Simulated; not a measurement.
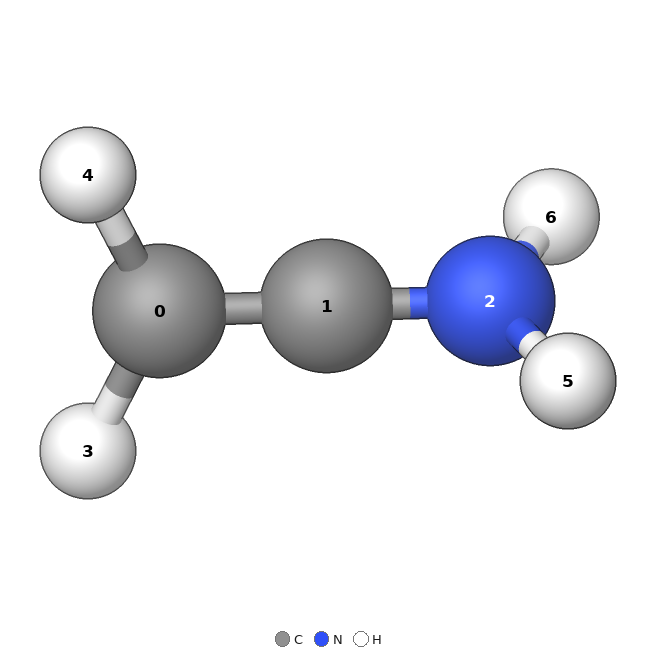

The picture shows the input geometry. Atoms are numbered from 0, in the order of the input.

Input file:

```yaml
crystal:
  periodic: [false, false, false]
  atoms:
    - {symbol: C, position_ang: [-0.835879, 0.268678, -0.523203]}
    - {symbol: C, position_ang: [0.010364, -0.003483, 0.006406]}
    - {symbol: N, position_ang: [0.839522, -0.269882, 0.525510]}
    - {symbol: H, position_ang: [-1.582752, -0.545102, -0.615389]}
    - {symbol: H, position_ang: [-0.814978, 1.316052, -0.885603]}
    - {symbol: H, position_ang: [0.784010, -0.098998, 1.543442]}
    - {symbol: H, position_ang: [1.599713, -0.667264, -0.051163]}
basis:
  gaussian: {orbitals: def2-SVP}
total_charge: 1
hamiltonian: {xc: pbe, dispersion: d4}
relax: {f_tol: 0.03, max_steps: 250}
```

Command:

```sh
dft run in.yaml --threads 2 --pin off --events-out ev --progress --plain --max-ram 4352MiB
```

What the program printed (its end):

```
mean field -3613.10135546 eV, -132.7790257650 hartree, gradient 2.7e-5 eV, S^2 0.000000; 1 other end points of the search recorded, 0 dependent functions left out
the calculation of the forces begins
reference -3613.10138003 eV, -132.7790266679 hartree; 11, 11 occupied and 51, 51 virtual orbitals, 720 factors
Total energy: -3613.16271009 eV, -132.7812805063 hartree
Atom 0 at    -1.045549     0.336166    -0.654503 Å, force     0.018898    -0.006487     0.011517 eV/Å
Atom 1 at     0.014825    -0.004846     0.009261 Å, force    -0.020871     0.006737    -0.012985 eV/Å
Atom 2 at     1.050594    -0.337972     0.657750 Å, force    -0.017644     0.007410    -0.011226 eV/Å
Atom 3 at    -1.865938    -0.389910    -0.815312 Å, force    -0.005411    -0.006217    -0.000898 eV/Å
Atom 4 at    -1.144858     1.357916    -1.069536 Å, force     0.000225     0.007876    -0.002076 eV/Å
Atom 5 at     1.112540    -0.214173     1.684630 Å, force     0.004882     0.001100     0.022835 eV/Å
Atom 6 at     1.878387    -0.747182     0.187709 Å, force     0.019921    -0.010419    -0.007167 eV/Å
Dipole moment:     0.254112    -0.081518     0.159020 e Å
```

The calculation behind this (7 atoms in its input) took 4.4 s on 2 threads of Arm Neoverse V1. The host was shared with other jobs. The program was a development build.
